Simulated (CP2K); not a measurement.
# BLYP-D3(BJ)/DZVP-MOLOPT-SR-GTH (core potential) run of C2H5GeN (SMILES C1=[N][GeH2][CH2]1)

What is the vertical singlet–triplet gap of C2H5GeN at BLYP-D3(BJ)/DZVP-MOLOPT-SR-GTH (core potential)? 

The results are computed with CP2K 2026.2.

**1. The structure to begin with**

C2H5GeN has 9 atoms, charge 0, and is taken as a singlet. SMILES: `C1=[N][GeH2][CH2]1`. Geometry: relaxed at PBE0-D4/def2-TZVP.

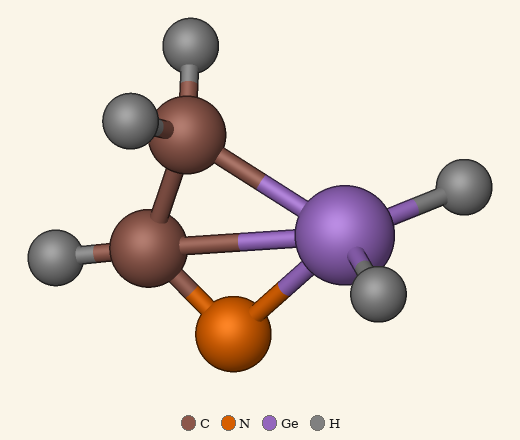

The structure, seen from a chosen angle (carbon brown, nitrogen orange, germanium purple, hydrogen grey).

**2. A single-point energy at BLYP-D3(BJ)/DZVP-MOLOPT-SR-GTH (core potential)**

Input file qs.inp:

```
&GLOBAL
   PROJECT_NAME qs
   RUN_TYPE ENERGY
   PRINT_LEVEL MEDIUM
&END GLOBAL
&FORCE_EVAL
   METHOD Quickstep
   &DFT
      BASIS_SET_FILE_NAME BASIS_MOLOPT
      POTENTIAL_FILE_NAME GTH_POTENTIALS
      ! Quickstep
      &QS
         METHOD GPW
         EPS_DEFAULT 1.0E-10
      &END QS
      ! plane-wave cutoff in Ry
      &MGRID
         CUTOFF 400
         REL_CUTOFF 50
         NGRIDS 4
      &END MGRID
      ! isolated system
      &POISSON
         PERIODIC NONE
         POISSON_SOLVER MULTIPOLE
      &END POISSON
      ! self-consistent field
      &SCF
         SCF_GUESS ATOMIC
         EPS_SCF 1.0E-06
         MAX_SCF 80
         ADDED_MOS 10
         &DIAGONALIZATION
            ALGORITHM STANDARD
         &END DIAGONALIZATION
         &MIXING
            METHOD PULAY_MIXING
            ALPHA 0.3
            NBUFFER 8
         &END MIXING
      &END SCF
      ! exchange and correlation
      &XC
         &XC_FUNCTIONAL BLYP
         &END XC_FUNCTIONAL
         &VDW_POTENTIAL
            POTENTIAL_TYPE PAIR_POTENTIAL
            &PAIR_POTENTIAL
               TYPE DFTD3(BJ)
               PARAMETER_FILE_NAME dftd3.dat
               REFERENCE_FUNCTIONAL BLYP
               R_CUTOFF 15
            &END PAIR_POTENTIAL
         &END VDW_POTENTIAL
      &END XC
      &PRINT
         &MOMENTS
            PERIODIC F
            REFERENCE COM
            MAX_MOMENT 1
         &END MOMENTS
         &MO ON
            ENERGIES T
            OCCUPATION_NUMBERS T
            NDIGITS 6
            &EACH
               QS_SCF 0
            &END EACH
            ADD_LAST NUMERIC
         &END MO
         &HIRSHFELD OFF
         &END HIRSHFELD
      &END PRINT
   &END DFT
   ! structure
   &SUBSYS
      ! vacuum box
      &CELL
         ABC 10.5 10.2 10.6
         PERIODIC NONE
      &END CELL
      &COORD
         C      5.035450     4.045500     4.338250
         N      6.258150     4.412700     4.271850
         Ge     6.126150     5.155800     6.026350
         C      4.336850     4.398100     5.631850
         H      4.546650     3.515700     3.509950
         H      6.278750     6.684300     6.097450
         H      6.998250     4.468200     7.090050
         H      3.501750     5.092600     5.520350
         H      4.006650     3.537500     6.217050
      &END COORD
      &KIND C
         BASIS_SET DZVP-MOLOPT-SR-GTH-q4
         POTENTIAL GTH-BLYP-q4
      &END KIND
      &KIND N
         BASIS_SET DZVP-MOLOPT-SR-GTH-q5
         POTENTIAL GTH-BLYP-q5
      &END KIND
      &KIND Ge
         BASIS_SET DZVP-MOLOPT-SR-GTH-q4
         POTENTIAL GTH-BLYP-q4
      &END KIND
      &KIND H
         BASIS_SET DZVP-MOLOPT-SR-GTH-q1
         POTENTIAL GTH-BLYP-q1
      &END KIND
   &END SUBSYS
&END FORCE_EVAL
```

Command:

```bash
$ OMP_NUM_THREADS=1 cp2k.psmp qs.inp > qs.out
```

The log of the run:

```text
CP2K| version string:                                       CP2K version 2026.2
[...]
 GLOBAL| Method name                                                        CP2K
[...]
 GLOBAL| Run type                                                         ENERGY
[...]
 DFT| Spin restricted Kohn-Sham (RKS) calculation                            RKS
 DFT| Multiplicity                                                             1
[...]
 DFT| Charge                                                                   0
[...]
 FUNCTIONAL| BECKE88:
 FUNCTIONAL| LYP:
[...]
 QS| Method:                                                                 GPW
[...]
 QS| Density cutoff [a.u.]:                                                200.0
[...]
 QS| Relative density cutoff [a.u.]:                                        25.0
[...]
                             - Atoms:                                          9
[...]
                             - Spherical basis functions:                     77
[...]
 Number of electrons:                                                         22
[...]
     1 NoMix/Diag. 0.30E+00    0.8     0.94655167       -27.2724554327 -2.73E+01
[...]
    16 Pulay/Diag. 0.30E+00    1.0     0.00000075       -28.0446510296  3.24E-06
  *** SCF run converged in    16 steps ***
[...]
  Overlap energy of the core charge distribution:               0.00000246475808
  Self energy of the core charge distribution:                -67.04411649709130
  Core Hamiltonian energy:                                     20.18050002009132
  Hartree energy:                                              27.67322219666215
  Exchange-correlation energy:                                 -8.84003137618607
  Dispersion energy:                                           -0.01422783785227
  Total energy:                                               -28.04465102961809
[...]
                     Mulliken Population Analysis
 #  Atom  Element  Kind  Atomic population                           Net charge
       1     C        1          3.927733                              0.072267
       2     N        2          5.417048                             -0.417048
       3     Ge       3          3.635370                              0.364630
       4     C        1          4.306841                             -0.306841
       5     H        4          0.947173                              0.052827
       6     H        4          0.949475                              0.050525
       7     H        4          0.949594                              0.050406
       8     H        4          0.933274                              0.066726
       9     H        4          0.933492                              0.066508
 # Total charge                             22.000000                  0.000000
[...]
  Dipole moment [Debye]
    X= -0.1634187E+01 Y=  0.3532528E+00 Z=  0.1953910E+01  Total=      2.5715983
 ENERGY| Total FORCE_EVAL ( QS ) energy [hartree]            -28.044651029618088
[...]
```

Run time: 17 s. Hardware: 1 thread of Arm Neoverse V2, shared host; peak memory 1.4 GiB.

**3. The triplet at the same level**

Input file molecule.xyz:

```xyz
9

C     -0.186800    -0.549700    -1.075100
N      1.035900    -0.182500    -1.141500
Ge     0.903900     0.560600     0.613000
C     -0.885400    -0.197100     0.218500
H     -0.675600    -1.079500    -1.903400
H      1.056500     2.089100     0.684100
H      1.776000    -0.127000     1.676700
H     -1.720500     0.497400     0.107000
H     -1.215600    -1.057700     0.803700
```

Input file run.inp:

```
&GLOBAL
 PROJECT run
 RUN_TYPE ENERGY
 PRINT_LEVEL MEDIUM
&END GLOBAL

&FORCE_EVAL
 METHOD Quickstep
 &DFT
  BASIS_SET_FILE_NAME BASIS_MOLOPT
  POTENTIAL_FILE_NAME GTH_POTENTIALS
  CHARGE 0
  MULTIPLICITY 3
  UKS T
  &QS
   METHOD GPW
   EPS_DEFAULT 1.0E-10
  &END QS
  &MGRID
   CUTOFF 400
   REL_CUTOFF 50
   NGRIDS 4
  &END MGRID
  &POISSON
   PERIODIC NONE
   POISSON_SOLVER MULTIPOLE
  &END POISSON
  &SCF
   SCF_GUESS ATOMIC
   EPS_SCF 1.0E-06
   MAX_SCF 40
   &OT ON
    MINIMIZER DIIS
    PRECONDITIONER FULL_ALL
   &END OT
   &OUTER_SCF
    EPS_SCF 1.0E-06
    MAX_SCF 8
   &END OUTER_SCF
  &END SCF
  &XC
   &XC_FUNCTIONAL BLYP
   &END XC_FUNCTIONAL
   &VDW_POTENTIAL
    POTENTIAL_TYPE PAIR_POTENTIAL
    &PAIR_POTENTIAL
     TYPE DFTD3(BJ)
     PARAMETER_FILE_NAME dftd3.dat
     REFERENCE_FUNCTIONAL BLYP
     R_CUTOFF 15
    &END PAIR_POTENTIAL
   &END VDW_POTENTIAL
  &END XC
  &PRINT
   &MOMENTS
    PERIODIC F
    REFERENCE COM
    MAX_MOMENT 1
   &END MOMENTS
   &MO_CUBES
    NLUMO 5
    NHOMO -1
    WRITE_CUBE F
   &END MO_CUBES
   &HIRSHFELD OFF
   &END HIRSHFELD
  &END PRINT
 &END DFT
 &SUBSYS
  &CELL
   ABC [angstrom] 10.5 10.2 10.6
   PERIODIC NONE
  &END CELL
  &TOPOLOGY
   COORD_FILE_NAME molecule.xyz
   COORD_FILE_FORMAT XYZ
   &CENTER_COORDINATES
   &END CENTER_COORDINATES
  &END TOPOLOGY
  &KIND C
   BASIS_SET DZVP-MOLOPT-SR-GTH-q4
   POTENTIAL GTH-BLYP-q4
  &END KIND
  &KIND N
   BASIS_SET DZVP-MOLOPT-SR-GTH-q5
   POTENTIAL GTH-BLYP-q5
  &END KIND
  &KIND Ge
   BASIS_SET DZVP-MOLOPT-SR-GTH-q4
   POTENTIAL GTH-BLYP-q4
  &END KIND
  &KIND H
   BASIS_SET DZVP-MOLOPT-SR-GTH-q1
   POTENTIAL GTH-BLYP-q1
  &END KIND
 &END SUBSYS
&END FORCE_EVAL
```

Command:

```bash
$ OMP_NUM_THREADS=1 cp2k.psmp run.inp > run.out
```

The log of the run (excerpt; [...] marks lines left out):

```text
CP2K| version string:                                       CP2K version 2026.2
[...]
 GLOBAL| Method name                                                        CP2K
[...]
 GLOBAL| Run type                                                         ENERGY
[...]
 DFT| Spin unrestricted (spin-polarized) Kohn-Sham calculation               UKS
 DFT| Multiplicity                                                             3
[...]
 DFT| Charge                                                                   0
[...]
 FUNCTIONAL| BECKE88:
 FUNCTIONAL| LYP:
[...]
 QS| Method:                                                                 GPW
[...]
 QS| Density cutoff [a.u.]:                                                200.0
[...]
 QS| Relative density cutoff [a.u.]:                                        25.0
[...]
                             - Atoms:                                          9
[...]
                             - Spherical basis functions:                     77
[...]
 Number of electrons:                                                         12
[...]
     1 OT DIIS     0.15E+00    1.6     0.11302355       -25.6555756497 -2.57E+01
[...]
     7 OT DIIS     0.15E+00    1.8     0.00000064       -27.9001067513 -3.04E-09
  *** SCF run converged in     7 steps ***
[...]
  Overlap energy of the core charge distribution:               0.00000246475808
  Self energy of the core charge distribution:                -67.04411649709130
  Core Hamiltonian energy:                                     20.39930389398163
  Hartree energy:                                              27.63147002510613
  Exchange-correlation energy:                                 -8.87253880018779
  Dispersion energy:                                           -0.01422783785227
  Total energy:                                               -27.90010675128551
[...]
                     Mulliken Population Analysis
 #  Atom  Element  Kind  Atomic population (alpha,beta) Net charge  Spin moment
       1     C        1         2.368380     1.686092    -0.054472     0.682287
       2     N        2         3.177285     2.170702    -0.347987     1.006582
       3     Ge       3         1.817054     1.769366     0.413580     0.047688
[...]
  Dipole moment [Debye]
    X= -0.4745813E+00 Y=  0.7707843E+00 Z=  0.2036017E+01  Total=      2.2281612
[...]
 HOMO - LUMO gap [eV] :    1.529325
 ENERGY| Total FORCE_EVAL ( QS ) energy [hartree]            -27.900106751285509
[...]
```

Wall time 86 s (1 thread of Arm Neoverse V2, shared host); peak memory 1.1 GiB.

**4. What came out**

Level: BLYP-D3(BJ)/DZVP-MOLOPT-SR-GTH (core potential).

| quantity | value |
| --- | --- |
| singlet: total energy | -28.04465 Eh |
| singlet: dipole moment | 2.57 D |
| singlet: HOMO energy | -5.28 eV |
| singlet: LUMO energy | -0.90 eV |
| singlet: HOMO–LUMO gap | 4.38 eV |
| singlet: dispersion energy | -37.36 kJ/mol |
| triplet: total energy | -27.90011 Eh |
| triplet: dipole moment | 2.23 D |
| triplet: HOMO energy (highest over α and β) | -1.25 eV |
| triplet: dispersion energy | -37.36 kJ/mol |
| triplet: ⟨S²⟩ | 2.007 |
| vertical energy of the triplet above the singlet | 3.933 eV |

In words: At this shape the triplet lies 3.93 eV (91 kcal/mol) above the singlet.
